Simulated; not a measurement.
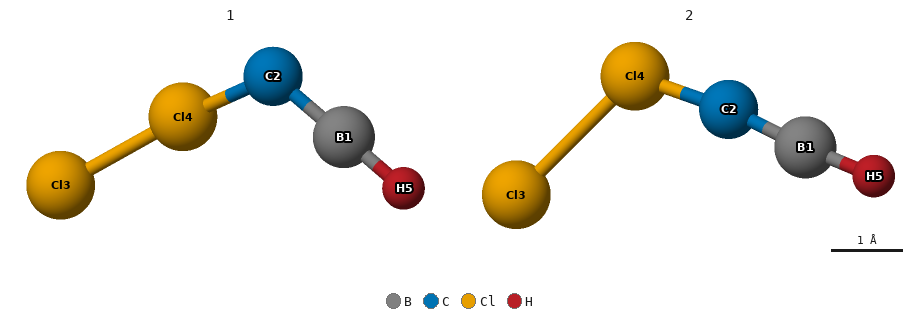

Two geometries of CHBCl$_{2}$, drawn at one scale. One is the start of a relaxation, the other its converged end. The picture is a ball-and-stick view, seen at a tilt.

The calculation used RKS PBE-D4/def2-SVP. Settings: force threshold 0.03 eV/Å; at most 250 steps.

> Which geometry has the lower energy?

Structure 2 is the relaxed one. It is one of the separated reactants of a reaction. After 8 geometry steps the energy has fallen by 45.4 kcal/mol. Largest force component: 4.2 eV/Å at the start, 0.0087 eV/Å at the end. Cl4 moves most after the best rigid fit: 0.58 Å. Largest moves by element: Cl 0.58 Å, C 0.51 Å, H 0.30 Å, B 0.15 Å. Among the contacts that change: Cl3–Cl4 2.040 → 2.429 Å, C2–Cl4 1.719 → 1.596 Å, B1–C2 1.391 → 1.372 Å, B1–H5 1.172 → 1.191 Å. Among the angles between lasting bonds that change: B1–C2–Cl4 121.0° → 174.0°, C2–Cl4–Cl3 157.9° → 118.4°, C2–B1–H5 180.0° → 176.9°.

The run behind this (5 atoms in its input) took 9 s of wall time on 2 threads of Arm Neoverse V2. Launch command: `dft run in.yaml --threads 2 --pin off --events-out ev --progress --plain --max-ram 4352MiB`. The host was shared with other jobs. The program was a development build.
